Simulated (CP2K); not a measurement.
# Core excitations of chloropyrazine, part 2 of 3

Aim: the absorption lines of gas-phase chloropyrazine (C K edge), atom by atom, and how they depend on functional, basis and the core-level correction.

CP2K 2026.2; core excitations of chloropyrazine by linear-response TDDFT with core-valence separation.

So far. Step 2 (Geometry): The optimisation converged. Bond lengths (Å): Cl1–C2 1.746, C2–C3 1.404, C2–N7 1.325, C3–N4 1.337, N4–C5 1.345, C5–C6 1.394, C6–N7 1.346, C–H 1.091.

## 4. GW2X correction, C K edge

Level of this step: core excitations by linear-response TDDFT with core-valence separation, all-electron GAPW, PBEh(45%), GW2X correction of the core level (CP2K).

Changed: GW2X switched on. The orbitals of the earlier run with this functional and basis are copied in, so most of the SCF is skipped.

Input file run.inp:

```
&GLOBAL
  PROJECT mol
  RUN_TYPE ENERGY
  PRINT_LEVEL LOW
  PREFERRED_DIAG_LIBRARY SCALAPACK
&END GLOBAL
&FORCE_EVAL
  &DFT
    BASIS_SET_FILE_NAME EMSL_BASIS_SETS
    POTENTIAL_FILE_NAME POTENTIAL
    AUTO_BASIS RI_XAS MEDIUM
    CHARGE 0
    &MGRID
      CUTOFF 300
      REL_CUTOFF 50
      NGRIDS 5
    &END MGRID
    &QS
      METHOD GAPW
    &END QS
    &POISSON
      PERIODIC NONE
      PSOLVER WAVELET
    &END POISSON
    &SCF
      SCF_GUESS RESTART
      EPS_SCF 1.0E-07
      MAX_SCF 60
    &END SCF
    &XC
      &XC_FUNCTIONAL
        &HYB_GGA_XC_PBEH
          _BETA 0.45
        &END HYB_GGA_XC_PBEH
      &END XC_FUNCTIONAL
      &HF
        FRACTION 0.45
        &MEMORY
          MAX_MEMORY 4800
        &END MEMORY
      &END HF
    &END XC
    &XAS_TDP
      &DONOR_STATES
        DEFINE_EXCITED BY_INDEX
        ATOM_LIST 2 3 5 6
        STATE_TYPES 1s 1s 1s 1s
        N_SEARCH 11
        LOCALIZE
      &END DONOR_STATES
      TAMM_DANCOFF T
      N_EXCITED 30
      GRID C 150 200
      &KERNEL
        RI_REGION 3
        &XC_FUNCTIONAL
          &HYB_GGA_XC_PBEH
            _BETA 0.45
          &END HYB_GGA_XC_PBEH
        &END XC_FUNCTIONAL
        &EXACT_EXCHANGE
          FRACTION 0.45
        &END EXACT_EXCHANGE
      &END KERNEL
      &GW2X
      &END GW2X
    &END XAS_TDP
    &LOCALIZE
    &END LOCALIZE
  &END DFT
  &SUBSYS
    &CELL
      ABC 13 13 13
      PERIODIC NONE
    &END CELL
    &TOPOLOGY
      &CENTER_COORDINATES
      &END CENTER_COORDINATES
    &END TOPOLOGY
    &COORD
      Cl    2.569827   -1.552264   -0.094721
      C     1.062366   -0.671891   -0.044250
      C     1.087397    0.714444    0.179012
      N    -0.049002    1.416217    0.230248
      C    -1.193619    0.732692    0.051661
      C    -1.197735   -0.642918   -0.176186
      N    -0.057819   -1.356766   -0.220551
      H     2.028829    1.250526    0.311992
      H    -2.122638    1.304502    0.092787
      H    -2.127605   -1.194542   -0.329992
    &END COORD
    &KIND Cl
      BASIS_SET aug-pc-1
      POTENTIAL ALL
    &END KIND
    &KIND C
      BASIS_SET aug-pc-1
      POTENTIAL ALL
    &END KIND
    &KIND N
      BASIS_SET aug-pc-1
      POTENTIAL ALL
    &END KIND
    &KIND H
      BASIS_SET aug-pc-1
      POTENTIAL ALL
    &END KIND
  &END SUBSYS
&END FORCE_EVAL
```

Started as:

```console
$ OMP_NUM_THREADS=2 cp2k.psmp -i run.inp -o run.out
```

Numbers of over 12 decimals in the logs are rounded to 6 here.

What it wrote:

```text
 [... SCF ...]
 Total energy:                                              -723.460729
 [...]
  # Start of calculations for donor state of type 1s for atom   3 of kind C
    The following localized MO(s) have been associated with the donor state(s)
    based on the overlap with the components of a minimal STO basis:
                                             Spin   MO index     overlap(sum)
                                                1          5          0.99317
    The next best overlap for spin 1 is 0.00000 for MO with index    1
    Mulliken population analysis retricted to the associated MO(s) yields:
                                                  Spin  MO index     charge
                                                     1         5      0.993
    - GW2X correction for donor MO with spin  1 and MO index    5:
                             iteration                convergence (eV)
                                     1                       11.380543
                                     2                        2.311494
                                     3                        0.035699
                                     4                        0.000007
      Final GW2X shift for this donor MO (eV):   5.324135
    Calculations done:
    First singlet XAS excitation energy (eV):                286.686822
    Ionization potentials for XPS (GW2X):                    292.977661
  # Start of calculations for donor state of type 1s for atom   5 of kind C
    The following localized MO(s) have been associated with the donor state(s)
    based on the overlap with the components of a minimal STO basis:
                                             Spin   MO index     overlap(sum)
                                                1          7          0.99276
    The next best overlap for spin 1 is 0.00000 for MO with index    1
    Mulliken population analysis retricted to the associated MO(s) yields:
                                                  Spin  MO index     charge
                                                     1         7      0.993
    - GW2X correction for donor MO with spin  1 and MO index    7:
                             iteration                convergence (eV)
[...]
Final GW2X shift for this donor MO (eV):   5.433932
    Calculations done:
    First singlet XAS excitation energy (eV):                286.824276
    Ionization potentials for XPS (GW2X):                    292.892815
  # Computing the RI 3-center Exchange integrals for batch    2(/   2) of 2 atoms of kind: C
  # Start of calculations for donor state of type 1s for atom   2 of kind C
    The following localized MO(s) have been associated with the donor state(s)
    based on the overlap with the components of a minimal STO basis:
                                             Spin   MO index     overlap(sum)
                                                1          4          0.98889
    The next best overlap for spin 1 is 0.00000 for MO with index    1
    Mulliken population analysis retricted to the associated MO(s) yields:
                                                  Spin  MO index     charge
                                                     1         4      0.988
    - GW2X correction for donor MO with spin  1 and MO index    4:
                             iteration                convergence (eV)
[...]
Final GW2X shift for this donor MO (eV):   4.878487
    Calculations done:
    First singlet XAS excitation energy (eV):                287.606208
    Ionization potentials for XPS (GW2X):                    293.864709
  # Start of calculations for donor state of type 1s for atom   6 of kind C
    The following localized MO(s) have been associated with the donor state(s)
    based on the overlap with the components of a minimal STO basis:
                                             Spin   MO index     overlap(sum)
                                                1          6          0.99194
    The next best overlap for spin 1 is 0.00000 for MO with index    1
    Mulliken population analysis retricted to the associated MO(s) yields:
                                                  Spin  MO index     charge
                                                     1         6      0.992
    - GW2X correction for donor MO with spin  1 and MO index    6:
                             iteration                convergence (eV)
[...]
3                        0.034150
                                     4                        0.000007
      Final GW2X shift for this donor MO (eV):   5.438267
    Calculations done:
    First singlet XAS excitation energy (eV):                286.798073
    Ionization potentials for XPS (GW2X):                    293.058986
  !===========================================================================!
  !     End of TDDFPT driven X-rays absorption spectroscopy calculations      !
  !===========================================================================!
 ENERGY| Total FORCE_EVAL ( QS ) energy [hartree]           -721.513932
```

Run time: 39 s. Hardware: 2 threads of Arm Neoverse V2, shared host; peak memory 2.2 GiB; 68 s of CPU time.

The closing ENERGY line (-721.514 Ha) differs from the SCF total energy (-723.461 Ha); it is printed after the GW2X step and isn't used here.

Against PBEh(45%) in aug-pc-1, the leading lines move by +4.88 eV (C2, to 287.61), +5.33 eV (C3, to 286.69), +5.43 eV (C5, to 286.82) and +5.44 eV (C6, to 286.80).

```csv
atom,GW2X shift (eV),core ionisation energy (eV),leading line (eV),term value (eV)
C2,4.88,293.86,287.61,6.25
C3,5.32,292.98,286.69,6.29
C5,5.43,292.89,286.82,6.07
C6,5.44,293.06,286.80,6.26
```

## 5. Another functional, C K edge

Changed: functional from PBEh(45%) to PBE0.

Input file run.inp:

```
&GLOBAL
  PROJECT mol
  RUN_TYPE ENERGY
  PRINT_LEVEL LOW
  PREFERRED_DIAG_LIBRARY SCALAPACK
&END GLOBAL
&FORCE_EVAL
  &DFT
    BASIS_SET_FILE_NAME EMSL_BASIS_SETS
    POTENTIAL_FILE_NAME POTENTIAL
    AUTO_BASIS RI_XAS MEDIUM
    CHARGE 0
    &MGRID
      CUTOFF 300
      REL_CUTOFF 50
      NGRIDS 5
    &END MGRID
    &QS
      METHOD GAPW
    &END QS
    &POISSON
      PERIODIC NONE
      PSOLVER WAVELET
    &END POISSON
    &SCF
      SCF_GUESS ATOMIC
      EPS_SCF 1.0E-07
      MAX_SCF 60
    &END SCF
    &XC
      &XC_FUNCTIONAL
        &HYB_GGA_XC_PBEH
        &END HYB_GGA_XC_PBEH
      &END XC_FUNCTIONAL
      &HF
        FRACTION 0.25
        &MEMORY
          MAX_MEMORY 4800
        &END MEMORY
      &END HF
    &END XC
    &XAS_TDP
      &DONOR_STATES
        DEFINE_EXCITED BY_INDEX
        ATOM_LIST 2 3 5 6
        STATE_TYPES 1s 1s 1s 1s
        N_SEARCH 11
        LOCALIZE
      &END DONOR_STATES
      TAMM_DANCOFF T
      N_EXCITED 30
      GRID C 150 200
      &KERNEL
        RI_REGION 3
        &XC_FUNCTIONAL
          &HYB_GGA_XC_PBEH
          &END HYB_GGA_XC_PBEH
        &END XC_FUNCTIONAL
        &EXACT_EXCHANGE
          FRACTION 0.25
        &END EXACT_EXCHANGE
      &END KERNEL
    &END XAS_TDP
    &LOCALIZE
    &END LOCALIZE
  &END DFT
  &SUBSYS
    &CELL
      ABC 13 13 13
      PERIODIC NONE
    &END CELL
    &TOPOLOGY
      &CENTER_COORDINATES
      &END CENTER_COORDINATES
    &END TOPOLOGY
    &COORD
      Cl    2.569827   -1.552264   -0.094721
      C     1.062366   -0.671891   -0.044250
      C     1.087397    0.714444    0.179012
      N    -0.049002    1.416217    0.230248
      C    -1.193619    0.732692    0.051661
      C    -1.197735   -0.642918   -0.176186
      N    -0.057819   -1.356766   -0.220551
      H     2.028829    1.250526    0.311992
      H    -2.122638    1.304502    0.092787
      H    -2.127605   -1.194542   -0.329992
    &END COORD
    &KIND Cl
      BASIS_SET aug-pc-1
      POTENTIAL ALL
    &END KIND
    &KIND C
      BASIS_SET aug-pc-1
      POTENTIAL ALL
    &END KIND
    &KIND N
      BASIS_SET aug-pc-1
      POTENTIAL ALL
    &END KIND
    &KIND H
      BASIS_SET aug-pc-1
      POTENTIAL ALL
    &END KIND
  &END SUBSYS
&END FORCE_EVAL
```

What it wrote:

```text
 [... SCF ...]
 Total energy:                                              -723.429422
 [...]
  # Start of calculations for donor state of type 1s for atom   3 of kind C
    The following localized MO(s) have been associated with the donor state(s)
    based on the overlap with the components of a minimal STO basis:
                                             Spin   MO index     overlap(sum)
                                                1          5          0.99212
[...]
Mulliken population analysis retricted to the associated MO(s) yields:
                                                  Spin  MO index     charge
                                                     1         6      0.990
    Calculations done:
    First singlet XAS excitation energy (eV):                275.789885
  !===========================================================================!
  !     End of TDDFPT driven X-rays absorption spectroscopy calculations      !
  !===========================================================================!
 ENERGY| Total FORCE_EVAL ( QS ) energy [hartree]           -723.429422
```

Elapsed: 78 s, on 2 threads; peak memory 2.1 GiB; 2.3 min of CPU time.

Against PBEh(45%) in aug-pc-1, the leading lines move by -5.59 eV (C2, to 277.14), -5.58 eV (C3, to 275.78), -5.62 eV (C5, to 275.77) and -5.57 eV (C6, to 275.79); the strength of C2's goes from 0.0588 to 0.0358. The next line of C2 over the strength cut lies 0.78 eV higher, against 1.77.

## 6. GW2X on another functional, C K edge

Changed: functional from PBEh(45%) to PBE0 and GW2X switched on. The orbitals of the earlier run with this functional and basis are copied in, so most of the SCF is skipped.

Input file run.inp:

```
&GLOBAL
  PROJECT mol
  RUN_TYPE ENERGY
  PRINT_LEVEL LOW
  PREFERRED_DIAG_LIBRARY SCALAPACK
&END GLOBAL
&FORCE_EVAL
  &DFT
    BASIS_SET_FILE_NAME EMSL_BASIS_SETS
    POTENTIAL_FILE_NAME POTENTIAL
    AUTO_BASIS RI_XAS MEDIUM
    CHARGE 0
    &MGRID
      CUTOFF 300
      REL_CUTOFF 50
      NGRIDS 5
    &END MGRID
    &QS
      METHOD GAPW
    &END QS
    &POISSON
      PERIODIC NONE
      PSOLVER WAVELET
    &END POISSON
    &SCF
      SCF_GUESS RESTART
      EPS_SCF 1.0E-07
      MAX_SCF 60
    &END SCF
    &XC
      &XC_FUNCTIONAL
        &HYB_GGA_XC_PBEH
        &END HYB_GGA_XC_PBEH
      &END XC_FUNCTIONAL
      &HF
        FRACTION 0.25
        &MEMORY
          MAX_MEMORY 4800
        &END MEMORY
      &END HF
    &END XC
    &XAS_TDP
      &DONOR_STATES
        DEFINE_EXCITED BY_INDEX
        ATOM_LIST 2 3 5 6
        STATE_TYPES 1s 1s 1s 1s
        N_SEARCH 11
        LOCALIZE
      &END DONOR_STATES
      TAMM_DANCOFF T
      N_EXCITED 30
      GRID C 150 200
      &KERNEL
        RI_REGION 3
        &XC_FUNCTIONAL
          &HYB_GGA_XC_PBEH
          &END HYB_GGA_XC_PBEH
        &END XC_FUNCTIONAL
        &EXACT_EXCHANGE
          FRACTION 0.25
        &END EXACT_EXCHANGE
      &END KERNEL
      &GW2X
      &END GW2X
    &END XAS_TDP
    &LOCALIZE
    &END LOCALIZE
  &END DFT
  &SUBSYS
    &CELL
      ABC 13 13 13
      PERIODIC NONE
    &END CELL
    &TOPOLOGY
      &CENTER_COORDINATES
      &END CENTER_COORDINATES
    &END TOPOLOGY
    &COORD
      Cl    2.569827   -1.552264   -0.094721
      C     1.062366   -0.671891   -0.044250
      C     1.087397    0.714444    0.179012
      N    -0.049002    1.416217    0.230248
      C    -1.193619    0.732692    0.051661
      C    -1.197735   -0.642918   -0.176186
      N    -0.057819   -1.356766   -0.220551
      H     2.028829    1.250526    0.311992
      H    -2.122638    1.304502    0.092787
      H    -2.127605   -1.194542   -0.329992
    &END COORD
    &KIND Cl
      BASIS_SET aug-pc-1
      POTENTIAL ALL
    &END KIND
    &KIND C
      BASIS_SET aug-pc-1
      POTENTIAL ALL
    &END KIND
    &KIND N
      BASIS_SET aug-pc-1
      POTENTIAL ALL
    &END KIND
    &KIND H
      BASIS_SET aug-pc-1
      POTENTIAL ALL
    &END KIND
  &END SUBSYS
&END FORCE_EVAL
```

What it wrote:

```text
 [... SCF ...]
 Total energy:                                              -723.429422
 [...]
  # Start of calculations for donor state of type 1s for atom   3 of kind C
    The following localized MO(s) have been associated with the donor state(s)
    based on the overlap with the components of a minimal STO basis:
                                             Spin   MO index     overlap(sum)
                                                1          5          0.99212
[...]
4                        0.000007
      Final GW2X shift for this donor MO (eV):  12.605607
    Calculations done:
    First singlet XAS excitation energy (eV):                288.395491
    Ionization potentials for XPS (GW2X):                    292.805365
  !===========================================================================!
  !     End of TDDFPT driven X-rays absorption spectroscopy calculations      !
  !===========================================================================!
 ENERGY| Total FORCE_EVAL ( QS ) energy [hartree]           -721.499694
```

Run time: 36 s. Hardware: 2 threads; peak memory 2.2 GiB.

The closing ENERGY line (-721.500 Ha) differs from the SCF total energy (-723.429 Ha); it is printed after the GW2X step and isn't used here.

Against PBEh(45%) in aug-pc-1, the leading lines move by +6.48 eV (C2, to 289.21), +6.90 eV (C3, to 288.26), +6.98 eV (C5, to 288.37) and +7.03 eV (C6, to 288.39). The next line of C2 over the strength cut lies 0.78 eV higher, against 1.77.

```csv
atom,GW2X shift (eV),core ionisation energy (eV),leading line (eV),term value (eV)
C2,12.06,293.57,289.21,4.36
C3,12.49,292.71,288.26,4.45
C5,12.60,292.63,288.37,4.26
C6,12.61,292.81,288.39,4.42
```

## 7. Another basis, C K edge

Changed: basis from aug-pc-1 to pc-1.

Input file run.inp:

```
&GLOBAL
  PROJECT mol
  RUN_TYPE ENERGY
  PRINT_LEVEL LOW
  PREFERRED_DIAG_LIBRARY SCALAPACK
&END GLOBAL
&FORCE_EVAL
  &DFT
    BASIS_SET_FILE_NAME EMSL_BASIS_SETS
    POTENTIAL_FILE_NAME POTENTIAL
    AUTO_BASIS RI_XAS MEDIUM
    CHARGE 0
    &MGRID
      CUTOFF 300
      REL_CUTOFF 50
      NGRIDS 5
    &END MGRID
    &QS
      METHOD GAPW
    &END QS
    &POISSON
      PERIODIC NONE
      PSOLVER WAVELET
    &END POISSON
    &SCF
      SCF_GUESS ATOMIC
      EPS_SCF 1.0E-07
      MAX_SCF 60
    &END SCF
    &XC
      &XC_FUNCTIONAL
        &HYB_GGA_XC_PBEH
          _BETA 0.45
        &END HYB_GGA_XC_PBEH
      &END XC_FUNCTIONAL
      &HF
        FRACTION 0.45
        &MEMORY
          MAX_MEMORY 4800
        &END MEMORY
      &END HF
    &END XC
    &XAS_TDP
      &DONOR_STATES
        DEFINE_EXCITED BY_INDEX
        ATOM_LIST 2 3 5 6
        STATE_TYPES 1s 1s 1s 1s
        N_SEARCH 11
        LOCALIZE
      &END DONOR_STATES
      TAMM_DANCOFF T
      N_EXCITED 30
      GRID C 150 200
      &KERNEL
        RI_REGION 3
        &XC_FUNCTIONAL
          &HYB_GGA_XC_PBEH
            _BETA 0.45
          &END HYB_GGA_XC_PBEH
        &END XC_FUNCTIONAL
        &EXACT_EXCHANGE
          FRACTION 0.45
        &END EXACT_EXCHANGE
      &END KERNEL
    &END XAS_TDP
    &LOCALIZE
    &END LOCALIZE
  &END DFT
  &SUBSYS
    &CELL
      ABC 13 13 13
      PERIODIC NONE
    &END CELL
    &TOPOLOGY
      &CENTER_COORDINATES
      &END CENTER_COORDINATES
    &END TOPOLOGY
    &COORD
      Cl    2.569827   -1.552264   -0.094721
      C     1.062366   -0.671891   -0.044250
      C     1.087397    0.714444    0.179012
      N    -0.049002    1.416217    0.230248
      C    -1.193619    0.732692    0.051661
      C    -1.197735   -0.642918   -0.176186
      N    -0.057819   -1.356766   -0.220551
      H     2.028829    1.250526    0.311992
      H    -2.122638    1.304502    0.092787
      H    -2.127605   -1.194542   -0.329992
    &END COORD
    &KIND Cl
      BASIS_SET pc-1
      POTENTIAL ALL
    &END KIND
    &KIND C
      BASIS_SET pc-1
      POTENTIAL ALL
    &END KIND
    &KIND N
      BASIS_SET pc-1
      POTENTIAL ALL
    &END KIND
    &KIND H
      BASIS_SET pc-1
      POTENTIAL ALL
    &END KIND
  &END SUBSYS
&END FORCE_EVAL
```

What it wrote:

```text
 [... SCF ...]
 Total energy:                                              -723.436321
 [...]
  # Start of calculations for donor state of type 1s for atom   3 of kind C
    The following localized MO(s) have been associated with the donor state(s)
    based on the overlap with the components of a minimal STO basis:
                                             Spin   MO index     overlap(sum)
                                                1          5          0.99873
[...]
Mulliken population analysis retricted to the associated MO(s) yields:
                                                  Spin  MO index     charge
                                                     1         6      0.999
    Calculations done:
    First singlet XAS excitation energy (eV):                281.285221
  !===========================================================================!
  !     End of TDDFPT driven X-rays absorption spectroscopy calculations      !
  !===========================================================================!
 ENERGY| Total FORCE_EVAL ( QS ) energy [hartree]           -723.436321
```

Wall time 45 s (2 threads); peak memory 1.3 GiB; 72 s of CPU time.

Against PBEh(45%) in aug-pc-1, the leading lines move by -0.11 eV (C2, to 282.62), -0.06 eV (C3, to 281.30), -0.08 eV (C5, to 281.31) and -0.07 eV (C6, to 281.29).

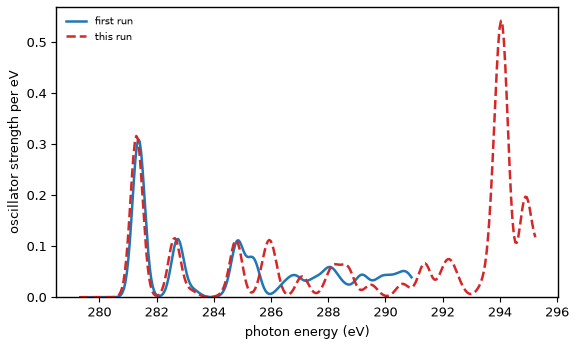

This run beside the first.

[end of part 2 of 3]

[Banner, clock and machine lines of the logs are left out without a mark of their own.]

[Logs are printed without paths, hosts, clocks, repeated set-up lines and the standing remarks that a program may print on its own settings, such as how far it seeks lower states.]

[Hosts, paths, dates, database ids (printed as entryN), source tags and the programs' standing remarks are cut or masked in the printed files.]
